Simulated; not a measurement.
How methods differ on CH6B− ([BMeH3]-)

The species is CH6B− (8 atoms), meant as a singlet with charge -1. As SMILES, `[H][B-]([H])([H])C`. The shape is that of a GFN2-xTB optimisation.

```xyz
8

B    -0.0021    0.0030   -0.8203
C     0.0022   -0.0029    0.8288
H    -1.0102    0.0419    1.2453
H     0.5502    0.8499    1.2449
H     0.4697   -0.9054    1.2389
H     1.1515   -0.0352   -1.2491
H    -0.5462    1.0242   -1.2403
H    -0.6150   -0.9757   -1.2483
```

Quantity: the energy change with the C2–H4 bond stretched from 1.096 to 1.370 Å, in eV. The values are calculated.

```csv
level,kind,program,value (eV),less FCI/STO-3G,CPU time (all runs)
HF/STO-3G (restricted),Hartree–Fock,unnamed code,1.15,+0.37,0.14 s
SVWN5/STO-3G (restricted),LDA,unnamed code,0.86,+0.08,1.2 s
BLYP/STO-3G (restricted),GGA,unnamed code,0.75,-0.03,1.9 s
BHLYP/STO-3G (restricted),global hybrid,unnamed code,1.01,+0.23,1.8 s
r2SCAN0/STO-3G (restricted),hybrid meta-GGA,unnamed code,0.98,+0.20,4.1 s
CAM-B3LYP/STO-3G (restricted),range-separated hybrid,unnamed code,0.93,+0.15,2.3 s
wB97X/STO-3G (restricted),range-separated hybrid,unnamed code,0.94,+0.16,8.9 s
B2PLYP/STO-3G (restricted),double hybrid,unnamed code,0.91,+0.13,2.6 s
BCCD(T)/STO-3G (restricted),coupled cluster or CI,unnamed code,0.79,+0.01,0.26 s
FCI/STO-3G,exact in the basis,unnamed code,0.78,0.00,1.8 min
```

FCI/STO-3G is exact within its basis and frozen core, so for wave-function methods in that basis the difference is their error; functionals converge differently with the basis, so for them it is only a difference. Sets without diffuse functions describe the anion poorly. The first shape isn't each level's own minimum. The values span 0.75 to 1.15 eV. All rows use very small basis sets, so even the best lies far from the true value. Times are those of the runs behind each value, whatever else they computed, on shared processors: orders of magnitude only.

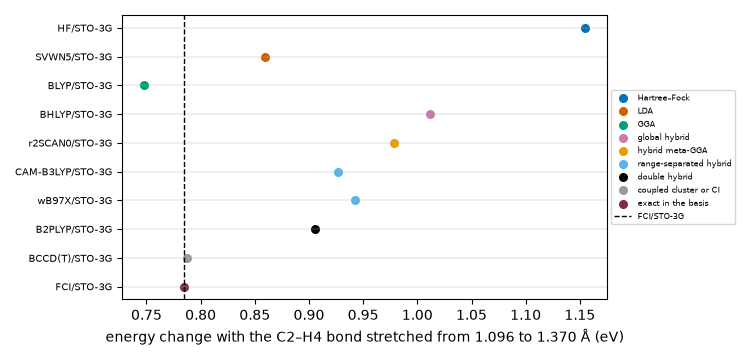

The values of the table, level by level.

Hardware for the timed runs behind this: one thread of Arm Neoverse V2. The hosts were shared, and the program was a development build.
